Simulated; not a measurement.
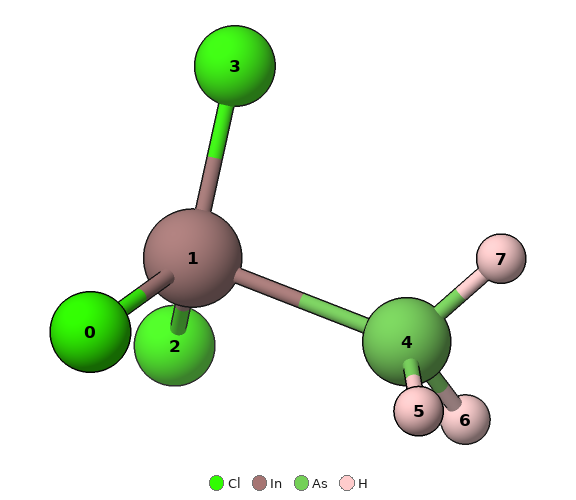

The picture shows the input geometry. Atoms are numbered from 0, in the order of the input.

Input:

```yaml
crystal:
  periodic: [false, false, false]
  atoms:
    - {symbol: Cl, position_ang: [-0.789253, -2.096689, 1.955339]}
    - {symbol: In, position_ang: [0.456090, -1.480675, 0.092227]}
    - {symbol: Cl, position_ang: [2.734953, -1.122148, 0.378076]}
    - {symbol: Cl, position_ang: [-0.277135, -2.200689, -1.992557]}
    - {symbol: As, position_ang: [-0.354182, 1.195178, -0.087099]}
    - {symbol: H, position_ang: [-1.340539, 1.721258, 0.919402]}
    - {symbol: H, position_ang: [0.694296, 2.267798, 0.026032]}
    - {symbol: H, position_ang: [-1.031929, 1.658766, -1.347419]}
basis:
  gaussian: {orbitals: def2-SVP}
hamiltonian: {xc: {name: BLYP}, dispersion: d3bjatm}
md: {timestep: 1 fs, n_steps: 30, ensemble: nvt_nose_hoover, temperature: 300, initial_velocities: maxwell_boltzmann, seed: 900}
```

Command:

```sh
dft run in.yaml --threads 4 --pin off --events-out ev --progress --plain --max-ram 11315MiB
```

Output (its end):

```
mean field -103615.90092276 eV, -3807.8141255312 hartree, gradient 1.5e-5 eV, S^2 0.000000; 1 other end points of the search recorded, 0 dependent functions left out
the calculation of the forces begins
reference -103615.90131572 eV, -3807.8141399721 hartree; 54, 54 occupied and 73, 73 virtual orbitals, 1438 factors
md step    30: t =    30.00 fs  T =   293.0 K  F+E_penalty+E_count = -103616.50454236 eV  E_kin = 0.227209 eV  conserved = -103616.27775149 eV  (27 SCF iters, 3 dispersion substeps)
Total energy: -103616.50493532 eV, -3807.8363225835 hartree
Atom 0 at    -0.759145    -2.053124     2.061487 Å, force     0.046062     0.038736    -0.249427 eV/Å
Atom 1 at     0.462372    -1.498180     0.060600 Å, force    -0.196437    -0.289318    -0.241325 eV/Å
Atom 2 at     2.794562    -1.155757     0.489396 Å, force    -0.121044     0.025858    -0.113164 eV/Å
Atom 3 at    -0.308116    -2.244502    -2.131659 Å, force     0.207951     0.182632     0.567690 eV/Å
Atom 4 at    -0.395588     1.236061    -0.080248 Å, force     0.745805    -0.888337    -0.053003 eV/Å
Atom 5 at    -0.805150     1.777443     1.246729 Å, force    -0.552221     0.320153     0.449245 eV/Å
Atom 6 at     0.762194     2.184739    -0.231522 Å, force     0.307192     0.263673    -0.235366 eV/Å
Atom 7 at    -1.338882     1.831580    -1.079957 Å, force    -0.437308     0.346602    -0.124649 eV/Å
Dipole moment:    -0.358204     1.145230    -0.103082 e Å
```

The calculation finished and met its thresholds.

Cost: the run behind this (8 atoms in its input) took 55 s of wall time on 4 threads of Arm Neoverse V1. The host was shared with other jobs. The program was a development build.
